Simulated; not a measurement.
**The black arsenene monolayer between two gates**

Aim: charge, voltage and capacitance of the black arsenene monolayer in a field-effect set-up.

Calculated with an electronic-structure code; plane-wave DFT, PBE-D3(BJ), built-in PAW, in the first sound run; inputs show where later runs differ.

## 1. Starting point

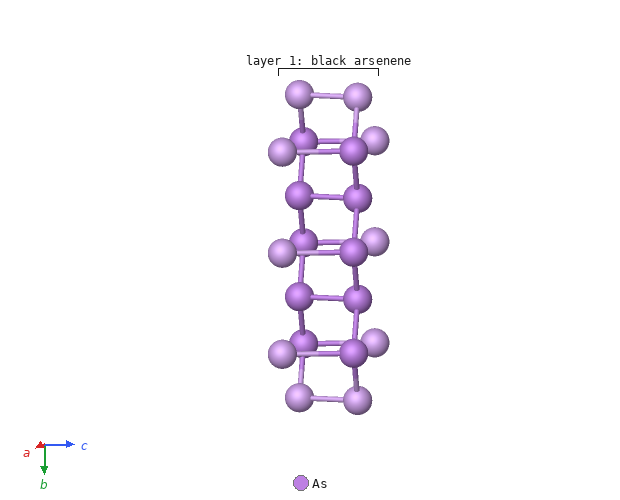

The cell as given, from the side, with the c axis across the page (arsenic purple). 1×2×1 cells are drawn. Some periodic images of atoms are drawn too.

The cell holds 4 atoms: 4 As. Cell: a = 4.750 Å, b = 3.680 Å, c = 35.980 Å, α = 90.0°, β = 90.0°, γ = 90.0°. Vacuum lies along c.

## 2. Relaxing the slab

The starting cell is a guess, so the in-plane lattice and the atoms are relaxed first, with the slab cut off from its images along the normal.

input.yaml reads:

```yaml
crystal:
  lattice:
    - [4.75, 0.0, 0.0]
    - [0.0, 3.68, 0.0]
    - [0.0, 0.0, 35.98]
  atoms:
    - { symbol: As, position: [0.09, 0.0, 0.4655364091] }
    - { symbol: As, position: [0.41, 0.5, 0.468315731] }
    - { symbol: As, position: [0.91, 0.0, 0.5344635909] }
    - { symbol: As, position: [0.59, 0.5, 0.531684269] }
  periodic: [true, true, false]
kpoints:
  mp_grid: { grid: [8, 8, 1] }
hamiltonian:
  xc: pbe
  dispersion: d3bj
scf:
  occupations: { method: fermi_dirac, width: 0.05 }
  convergence: { dr2_threshold: 1.0e-09 }
relax:
  f_tol: 0.004
  max_steps: 90
  cell: {}
output:
  write_potential: true
  write_density: true
  volumetric_format: npy
```

Run with:

```sh
$ dft run input.yaml --threads 4 --pin off --max-ram 12288MiB --backend cpu --events-out ev --progress --plain --runs-dir out
```

Numbers of over 12 decimals in the logs are rounded to 6 here.

The log of the run:

```text
Warning: relax.cell: scf.convergence.dr2_threshold = 1e-9 eV is looser than the 2.56821170234e-10 eV advised for a relaxation that steers and ends on the stress (1e-10 eV for each atom of the cell: 4, times the square of relax.cell.stress_2d_tol = 0.05 N/m over 12.5 Å (the atoms' height at the walk's start and 5 Å past either face), 4.006e-2 GPa, over a crystal's default 0.05). What an SCF threshold leaves in a stress goes as its square root, and in the free energy as the threshold itself, and one threshold admits the most on a small cell: [figures from the program's tests cut] Set scf.convergence.dr2_threshold to 2.56821170234e-10 eV or tighter. [rest of the remark cut]
Engine: dft, aarch64-unknown-linux-gnu
Pseudopotentials: kind: paw
Pseudopotential: As, paw, valence charge 15, recommended cutoff 420 eV (normal), As.paw
Functional definition: PBE
  parameter kappa = 0.804
  parameter beta = 0.066725
  exchange = pbe_x(kappa = kappa, mu = beta*pi^2/3)
  correlation = pbe_c(beta = beta)
Crystal: 4 atoms, lattice volume = 628.930 Å³
Basis set: ecut = 420 eV, 12215 PW (Γ), exchange–correlation on 64×50×486 points (8 copies of the dense FFT grid, shifted against one another)
Bands: 36, of which v1, the nominal top of the filled ones, is band 30 counted from 1 (29 counted from 0)
Symmetry: 4 space group operations
Space group: P2/m (ITA 10), of the structure as read, at distance tolerance 8.6e-5 Å
k-points: 25 of 64
Non-local potential: As, projectors of the file, l = 0: 2, l = 1: 2, l = 2: 3, l = 3: 1
PAW form: soft (Blöchl's): semilocal exchange-correlation on the pseudo side does not see the compensation charge
PAW one-centre angular grid: As, 590 points (default); XC on 64 Gauss nodes
Initial density: superposition of atomic densities (neutral atoms: chi_scale 0, normalization atom), corrected by the library's trained network
Initial wavefunctions: pseudopotential atomic-orbital guess
Functional: x = pbe(κ = 0.804, μ = 0.219515), c = pbe(β = 0.066725)
SCF iter   1: F=—  HF=-19425.020503 eV  |F-HF|=—  |Δ(HF+E_count)|=         —  Δρ=9.18e-4  dr2=1.22e-2  ethr=1.77e-3  ⟨swp⟩=10.0  Hψ=4436  notcnv=0
preconditioner: auto → Resta (q_TF=auto, 1.844 Å⁻¹)  ε∞=1.5  [insulator: Δε(μ)=0.340 eV  Ē_g=9.095 eV  σ=0.050 eV  W_gap=0.94  n_scr=64 (ndim 8)  ℏωp=6.6 eV  f_vac=0.817  D(μ)=0.05/eV (n_scr^D=0)  ε∞_Penn≈1.5  vacuum switching on, ρ_ref=6.0e-3 e/Å³]
SCF iter   2: F=—  HF=-19425.016104 eV  |F-HF|=—  |Δ(HF+E_count)|=   4.40e-3  Δρ=3.95e-4  dr2=8.99e-4  ethr=2.03e-5  ⟨swp⟩=4.2  Hψ=2492  notcnv=0  defer=22
SCF iter   3: F=—  HF=-19425.016706 eV  |F-HF|=—  |Δ(HF+E_count)|=   6.01e-4  Δρ=1.89e-4  dr2=1.58e-4  ethr=1.50e-6  ⟨swp⟩=3.3  Hψ=1285  notcnv=0  defer=22
SCF iter   4: F=—  HF=-19425.017040 eV  |F-HF|=—  |Δ(HF+E_count)|=   3.34e-4  Δρ=5.14e-5  dr2=1.26e-5  ethr=2.64e-7  ⟨swp⟩=2.9  Hψ=1277  notcnv=0  defer=22
SCF iter   5: F=—  HF=-19425.017090 eV  |F-HF|=—  |Δ(HF+E_count)|=   4.99e-5  Δρ=8.94e-6  dr2=4.40e-7  ethr=2.09e-8  ⟨swp⟩=3.0  Hψ=1372  notcnv=0  defer=22
SCF iter   6: F=—  HF=-19425.017113 eV  |F-HF|=—  |Δ(HF+E_count)|=   2.32e-5  Δρ=1.90e-6  dr2=3.93e-8  ethr=7.33e-10  ⟨swp⟩=3.6  Hψ=1933  notcnv=0  defer=22
SCF iter   7: F=—  HF=-19425.017113 eV  |F-HF|=—  |Δ(HF+E_count)|=   1.37e-8  Δρ=7.60e-7  dr2=7.52e-9  ethr=6.54e-11  ⟨swp⟩=3.0  Hψ=1716  notcnv=0  defer=22
SCF iter   8: F=-19425.017113 eV  HF=-19425.017113 eV  |F-HF|=2.72e-9  |Δ(HF+E_count)|=   9.33e-9  Δρ=1.99e-7  dr2=2.05e-10  ethr=1.67e-12  ⟨swp⟩=9.2  Hψ=6986  notcnv=0
SCF 1 converged in 8 iterations: F = -19425.017113 eV  dr2 = 2.05e-10
  greatest PAW one-centre occupation: 0.999 electrons in one spin orbital (limit 2), on the As atom at site 2 (counted from 0), in its partial waves of l = 2
relax step   1: F+E_penalty+E_count = -19425.01711324 eV  Δ(F+E_penalty+E_count) = +0.000e0 eV  max|allowed force component| = 1.609e0 eV/Å  Δτ_max = 0.0000 Å  P = +2.354 N/m  Ω = 628.930 Å³  fix = [c, alpha, beta]  reactions: c +0.000 N/m; beta +0.000 N/m/rad  (8 SCF iters, accepted)
Crystal: 4 atoms, lattice volume = 610.194 Å³
Basis set: ecut = 420 eV, 11801 PW (Γ), exchange–correlation on 64×50×486 points (8 copies of the dense FFT grid, shifted against one another)
Initial density: handed on by an earlier stage of this run
Initial wavefunctions: those handed on with the density
iter 1 solved again at ethr=1.77e-4 eV; its pass at ethr=3.10e-3 eV (dr2=1.06e-1 eV) is discarded
SCF iter   1: F=—  HF=-19425.328143 eV  |F-HF|=—  |Δ(HF+E_count)|=         —  Δρ=4.42e-3  dr2=1.09e-1  ethr=1.77e-4  ⟨swp⟩=2.2  Hψ=5437  notcnv=0
preconditioner: auto → Resta (q_TF=auto, 1.854 Å⁻¹)  ε∞=1.6  [insulator: Δε(μ)=0.606 eV  Ē_g=8.885 eV  σ=0.050 eV  W_gap=1.00  n_scr=64 (ndim 8)  ℏωp=6.7 eV  f_vac=0.815  D(μ)=0.01/eV (n_scr^D=0)  ε∞_Penn≈1.6  vacuum switching on, ρ_ref=5.7e-3 e/Å³]
SCF iter   2: F=—  HF=-19425.306511 eV  |F-HF|=—  |Δ(HF+E_count)|=   2.16e-2  Δρ=2.07e-3  dr2=1.60e-2  ethr=1.77e-4  ⟨swp⟩=3.8  Hψ=1536  notcnv=0  defer=1
SCF iter   3: F=—  HF=-19425.305929 eV  |F-HF|=—  |Δ(HF+E_count)|=   5.81e-4  Δρ=9.91e-4  dr2=3.52e-3  ethr=2.67e-5  ⟨swp⟩=3.2  Hψ=1980  notcnv=0  defer=5
SCF iter   4: F=—  HF=-19425.306201 eV  |F-HF|=—  |Δ(HF+E_count)|=   2.72e-4  Δρ=1.99e-4  dr2=1.84e-4  ethr=5.87e-6  ⟨swp⟩=3.7  Hψ=1957  notcnv=0  defer=5
SCF iter   5: F=—  HF=-19425.306227 eV  |F-HF|=—  |Δ(HF+E_count)|=   2.60e-5  Δρ=2.97e-5  dr2=5.75e-6  ethr=3.07e-7  ⟨swp⟩=3.4  Hψ=1691  notcnv=0  defer=5
SCF iter   6: F=—  HF=-19425.306234 eV  |F-HF|=—  |Δ(HF+E_count)|=   6.57e-6  Δρ=9.49e-6  dr2=9.18e-7  ethr=9.59e-9  ⟨swp⟩=3.7  Hψ=2012  notcnv=0  defer=5
SCF iter   7: F=—  HF=-19425.306234 eV  |F-HF|=—  |Δ(HF+E_count)|=   5.60e-9  Δρ=2.87e-6  dr2=4.79e-8  ethr=1.53e-9  ⟨swp⟩=3.9  Hψ=1913  notcnv=0  defer=5
SCF iter   8: F=—  HF=-19425.306234 eV  |F-HF|=—  |Δ(HF+E_count)|=   4.12e-8  Δρ=7.25e-7  dr2=3.61e-9  ethr=7.98e-11  ⟨swp⟩=4.0  Hψ=1959  notcnv=0  defer=5
SCF iter   9: F=-19425.306234 eV  HF=-19425.306234 eV  |F-HF|=7.28e-12  |Δ(HF+E_count)|=   1.32e-9  Δρ=1.76e-7  dr2=2.20e-10  ethr=1.67e-12  ⟨swp⟩=10.7  Hψ=6150  notcnv=0
SCF 2 converged in 9 iterations: F = -19425.306234 eV  dr2 = 2.20e-10
  greatest PAW one-centre occupation: 0.999 electrons in one spin orbital (limit 2), on the As atom at site 3 (counted from 0), in its partial waves of l = 2
[...]
preconditioner: auto → Resta (q_TF=auto, 1.862 Å⁻¹)  ε∞=1.6  [insulator: Δε(μ)=0.318 eV  Ē_g=8.958 eV  σ=0.050 eV  W_gap=0.92  n_scr=68 (ndim 8)  ℏωp=6.8 eV  f_vac=0.815  D(μ)=0.07/eV (n_scr^D=0)  ε∞_Penn≈1.6  vacuum switching on, ρ_ref=5.8e-3 e/Å³]
SCF iter   2: F=—  HF=-19425.387471 eV  |F-HF|=—  |Δ(HF+E_count)|=   6.45e-3  Δρ=1.22e-3  dr2=4.78e-3  ethr=5.19e-5  ⟨swp⟩=2.6  Hψ=1261  notcnv=0
SCF iter   3: F=—  HF=-19425.387711 eV  |F-HF|=—  |Δ(HF+E_count)|=   2.40e-4  Δρ=4.29e-4  dr2=8.00e-4  ethr=7.96e-6  ⟨swp⟩=3.9  Hψ=1974  notcnv=0
SCF iter   4: F=—  HF=-19425.387692 eV  |F-HF|=—  |Δ(HF+E_count)|=   1.91e-5  Δρ=1.18e-4  dr2=5.34e-5  ethr=1.33e-6  ⟨swp⟩=3.6  Hψ=1881  notcnv=0
SCF iter   5: F=—  HF=-19425.387716 eV  |F-HF|=—  |Δ(HF+E_count)|=   2.34e-5  Δρ=1.78e-5  dr2=3.35e-6  ethr=8.89e-8  ⟨swp⟩=3.5  Hψ=1932  notcnv=0
SCF iter   6: F=—  HF=-19425.387735 eV  |F-HF|=—  |Δ(HF+E_count)|=   1.97e-5  Δρ=7.02e-6  dr2=2.76e-7  ethr=5.59e-9  ⟨swp⟩=3.9  Hψ=1954  notcnv=0
SCF iter   7: F=—  HF=-19425.387735 eV  |F-HF|=—  |Δ(HF+E_count)|=   1.08e-7  Δρ=2.00e-6  dr2=1.74e-8  ethr=4.61e-10  ⟨swp⟩=3.0  Hψ=1289  notcnv=0
SCF iter   8: F=-19425.387735 eV  HF=-19425.387735 eV  |F-HF|=1.49e-10  |Δ(HF+E_count)|=   1.79e-8  Δρ=3.78e-7  dr2=8.49e-10  ethr=1.67e-12  ⟨swp⟩=9.5  Hψ=7092  notcnv=0
SCF 3 converged in 8 iterations: F = -19425.387735 eV  dr2 = 8.49e-10
relax step   3: F+E_penalty+E_count = -19425.38773536 eV  Δ(F+E_penalty+E_count) = -8.150e-2 eV  max|allowed force component| = 4.721e-2 eV/Å  Δτ_max = 0.0988 Å  P = +0.450 N/m  Ω = 593.425 Å³  energy of the carried Pulay correction = +7.352e-4 eV  fix = [c, alpha, beta]  reactions: c +0.000 N/m; beta +0.000 N/m/rad  (8 SCF iters, accepted)
[...]
relax step   4: F+E_penalty+E_count = -19425.39073397 eV  Δ(F+E_penalty+E_count) = -2.999e-3 eV  max|allowed force component| = 1.713e-2 eV/Å  Δτ_max = 0.0115 Å  P = +0.131 N/m  Ω = 599.075 Å³  energy of the carried Pulay correction = +6.153e-4 eV  fix = [c, alpha, beta]  reactions: c -0.000 N/m; beta -0.000 N/m/rad  (7 SCF iters, accepted)
[...]
relax step   5: F+E_penalty+E_count = -19425.39097901 eV  Δ(F+E_penalty+E_count) = -2.450e-4 eV  max|allowed force component| = 6.143e-3 eV/Å  Δτ_max = 0.0020 Å  P = +0.009 N/m  Ω = 600.313 Å³  energy of the carried Pulay correction = +5.892e-4 eV  fix = [c, alpha, beta]  reactions: c +0.000 N/m; beta +0.000 N/m/rad  (6 SCF iters, accepted)
[...]
relax step   6: F+E_penalty+E_count = -19425.39099059 eV  Δ(F+E_penalty+E_count) = -1.158e-5 eV  max|allowed force component| = 1.620e-3 eV/Å  Δτ_max = 0.0008 Å  P = -0.002 N/m  Ω = 600.297 Å³  energy of the carried Pulay correction = +5.896e-4 eV  fix = [c, alpha, beta]  reactions: c +0.000 N/m; beta +0.000 N/m/rad  (5 SCF iters, accepted)
Initial wavefunctions: pseudopotential atomic-orbital guess (no wavefunctions were taken with the density)
iter 1 solved again at ethr=2.73e-7 eV; its pass at ethr=3.10e-3 eV (dr2=1.64e-4 eV) is discarded
SCF iter   1: F=—  HF=-19425.390452 eV  |F-HF|=—  |Δ(HF+E_count)|=         —  Δρ=1.22e-5  dr2=2.26e-7  ethr=2.73e-7  ⟨swp⟩=5.6  Hψ=7762  notcnv=0
preconditioner: auto → Resta (q_TF=auto, 1.859 Å⁻¹)  ε∞=1.6  [insulator: Δε(μ)=0.389 eV  Ē_g=8.915 eV  σ=0.050 eV  W_gap=0.96  n_scr=68 (ndim 8)  ℏωp=6.8 eV  f_vac=0.816  D(μ)=0.04/eV (n_scr^D=0)  ε∞_Penn≈1.6  vacuum switching on, ρ_ref=5.8e-3 e/Å³]
SCF iter   2: F=—  HF=-19425.390493 eV  |F-HF|=—  |Δ(HF+E_count)|=   4.10e-5  Δρ=7.10e-6  dr2=9.66e-8  ethr=3.76e-10  ⟨swp⟩=4.3  Hψ=2338  notcnv=0
SCF iter   3: F=—  HF=-19425.390497 eV  |F-HF|=—  |Δ(HF+E_count)|=   4.18e-6  Δρ=2.24e-6  dr2=8.84e-9  ethr=1.61e-10  ⟨swp⟩=2.2  Hψ=1197  notcnv=0
SCF iter   4: F=-19425.390498 eV  HF=-19425.390498 eV  |F-HF|=9.93e-9  |Δ(HF+E_count)|=   9.49e-7  Δρ=2.84e-7  dr2=6.21e-10  ethr=1.67e-12  ⟨swp⟩=14.7  Hψ=8148  notcnv=0
SCF 7 converged in 4 iterations: F = -19425.390498 eV  dr2 = 6.21e-10
relax step   7: F+E_penalty+E_count = -19425.39049775 eV  Δ(F+E_penalty+E_count) = +4.928e-4 eV  max|allowed force component| = 1.584e-3 eV/Å  Δτ_max = 0.0000 Å  P = -0.003 N/m  Ω = 600.297 Å³  fix = [c, alpha, beta]  reactions: c +0.000 N/m; beta +0.000 N/m/rad  stress off target by 6.72e-3 N/m on what of the cell is left free  SCF on the basis re-selected at this cell (its energy is not comparable with the rows above)  (4 SCF iters)
basis re-selected at this cell: Δ(F+E_penalty+E_count) = +4.928e-4 eV, ΔP = -0.002 N/m vs the last step (what re-selecting the basis moved, of the pressure what is left beyond the Pulay correction that the steps carried, after the strain that the cell walked since its last selection, with what the two solves' SCF thresholds leave and, on support functions, any second-order correction that the steps lacked; it is no m [...]
WARN: The input density's exchange-correlation potential varies sharply where the density is thin. Do not read a vacuum level from v_tot or v_xc, or from such a field of the output density. On a cell that repeats whose density bears no net charge and no dipole along the vacuum's axis use v_es (v_loc + v_h of the components); under efield.dipole_correction with no amplitude use v_es + v_field, which holds any external [...]
SCF converged after 4 iterations
Free energy (F): -19425.390498 eV
Harris-Foulkes:  -19425.390498 eV  (|F-HF|=9.93e-9)
Internal energy: -19425.389972 eV  (E = F + TS)
E sigma→0 (E₀):  -19425.390235 eV
Entropy (-TS):   -0.000525 eV (-0.131 meV/atom)
Fermi energy:    -3.992076 eV
--- Per-component energies (eV) ---
  E_band       = -1810.571873
  E_kinetic    = 409.273311
  E_local      = -153774.959802  (includes V_loc(G=0)·N_el)
  E_nonlocal   = -2682.716019
  E_hartree    = 76810.831588
  E_xc         = -315.946890
  E_vxc        = -315.388153  (∫ρ·V_xc dr)
  E_paw        = -7338.606138  (= ΣΔE_a)
  E_vpaw       = 931.558607  (= ΣTr[D̂ρ^β])
  E_aug_tail   = 0.000029  (compensation charges beyond the density's cutoff)
  E_ewald      = 67467.762364
  E_disp       = -1.028414  (pairwise vdW)
  E_smearing   = -0.000525  (= −TS)
  E_closure    = -0.000000  (closes the sum)
  Σ components = -19425.390498   (vs F -19425.390498, Δ=0.00e0)
--- Forces (eV/Å), atoms counted from 1 ---
  atom   1  As    -0.00053588    -0.00000000     0.00158431
  atom   2  As    -0.00077358     0.00000000     0.00158407
  atom   3  As     0.00053588     0.00000000    -0.00158431
  atom   4  As     0.00077358    -0.00000000    -0.00158407
  max |Σ_I F_I| component: 4.34e-19 eV/Å
--- 2D stress c σ (N/m, compression-positive) ---
       -0.006720      -0.000000      -0.000000
       -0.000000      -0.000204      -0.000000
       -0.000000      -0.000000      -0.000000
  P = ½ c Tr σ = -0.0035 N/m
--- Band table (eV; the first three rows and the last of 25) ---
  k-point 0: bands = [... 26 lower, -7.4352, -6.2425, -5.7720, -4.5250, -3.8089, -2.3884, -1.8129, -1.1069, ... 2 higher]
  k-point 1: bands = [... 26 lower, -7.8321, -6.1731, -6.1395, -4.6663, -3.6614, -1.9175, -1.4351, -1.3480, ... 2 higher]
  k-point 2: bands = [... 26 lower, -7.8176, -6.5403, -5.9444, -5.1157, -3.2329, -3.1748, -1.8384, -1.2214, ... 2 higher]
  k-point 24: bands = [... 26 lower, -8.4988, -8.4983, -6.0711, -6.0701, -1.8190, -1.8176, 0.2990, 0.2992, ... 2 higher]
  the weakly bound empty levels are not read free of the cell's end (no_gap_told)
--- Relaxed structure (6 steps of the walk, 6 accepted, 1 SCFs on fresh bases) ---
  F+E_penalty+E_count = -19425.39049775 eV   max|allowed force component| = 1.584e-3 eV/Å   (the final SCF, on the basis selected at the relaxed cell)
  cell:  # Å, volume = 600.2972 Å³
    - [4.512235, 0.0, 0]
    - [0.0, 3.697545, 0.0]
    - [0, 0.0, 35.98]
  atoms:
    - { symbol: As, position: [0.062836, 0.0, 0.466582] }
    - { symbol: As, position: [0.437250, 0.500000, 0.466582] }
    - { symbol: As, position: [0.937164, 0.0, 0.533418] }
    - { symbol: As, position: [0.562750, 0.500000, 0.533418] }
```

The job ended after 61 s (4 threads of Arm Neoverse V1, shared host; peak memory 1.2 GiB; 4 min of CPU time).

The steps of the relaxation:

| step | energy less that of the first step (eV) | largest force component (eV/Å) | volume (Å³) |
| --- | --- | --- | --- |
| 1 | 0.0000 | 1.6093 | 628.93 |
| 2 | -0.2891 | 0.5511 | 610.19 |
| 3 | -0.3706 | 0.0472 | 593.42 |
| 4 | -0.3736 | 0.0171 | 599.07 |
| 5 | -0.3739 | 0.0061 | 600.31 |
| 6 | -0.3739 | 0.0016 | 600.30 |
| 7* | -0.3734 | 0.0016 | 600.30 |

Relaxation steps marked * repeat the geometry before them on a plane-wave basis chosen anew for their cell, so energy and pressure can jump there.

The run keeps the 4 symmetry operations that it works with, so distortions that break them were not tested.

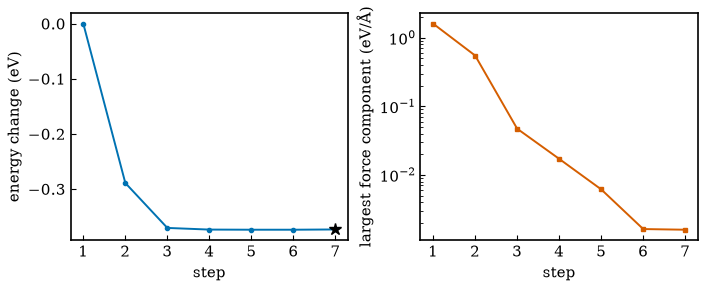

Energy and largest force along the relaxation. Stars mark steps on a basis chosen anew.

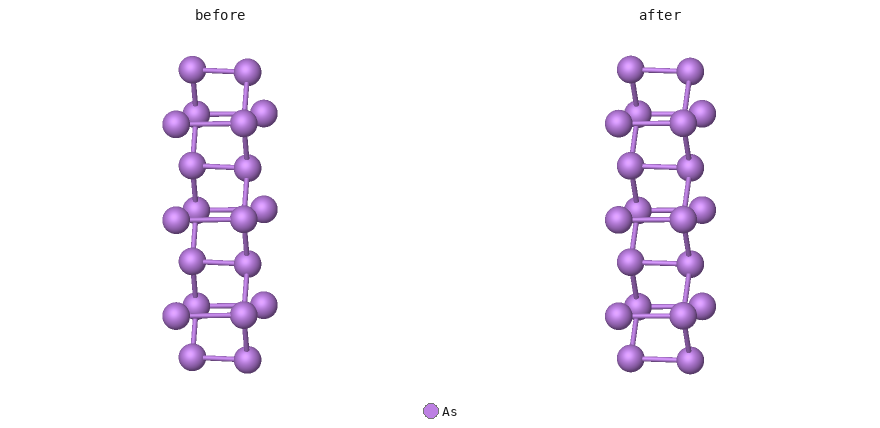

Before and after, at one scale.

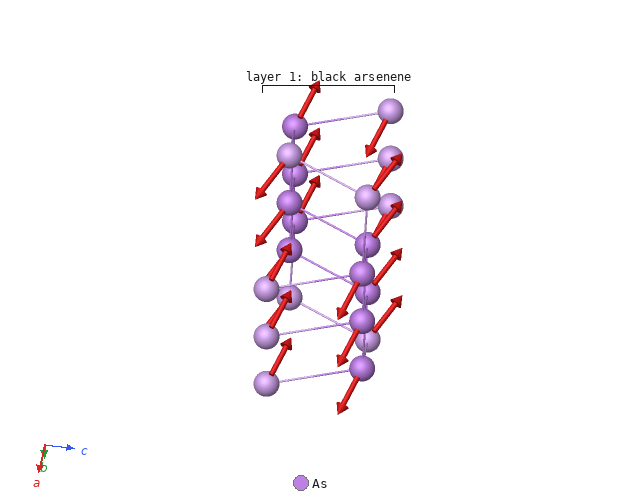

Displacements in the relaxation, exaggerated, measured against the changing cell; the longest in the cell stands for 0.14 Å. 1×2×1 cells are drawn. Some periodic images of atoms are drawn too.

| cell as run | before | after | change |
| --- | --- | --- | --- |
| a (Å) | 4.750 | 4.512 | -5.0 % |
| b (Å) | 3.680 | 3.698 | +0.5 % |

The atoms that moved most (Å, along periodic axes as changes of fractional coordinates times the final cell, across vacuum about the mean position):

| atom | dx | dy | dz | length |
| --- | --- | --- | --- | --- |
| As4 | -0.123 | 0.000 | 0.062 | 0.138 |
| As2 | 0.123 | 0.000 | -0.062 | 0.138 |
| As3 | 0.123 | 0.000 | -0.038 | 0.128 |
| As1 | -0.123 | 0.000 | 0.038 | 0.128 |

This step gave:

```yaml
energy_at_zero_smearing: -19425.3902 eV
```

The lattice constant a goes from 4.750 to 4.512 Å.

(Continued in part 2 of 4.)

[Logs are printed without paths, hosts, clocks, repeated set-up lines and the standing remarks that a program may print on its own settings, such as how far it seeks lower states.]

[Hosts, paths, dates, database ids (printed as entryN), source tags and the programs' standing remarks are cut or masked in the printed files.]

[Maps of the electrostatic potential energy from the program leave out the sawtooth potential of an applied field or a dipole correction, so their vacuum need not be flat; planar profiles and work functions include it.]
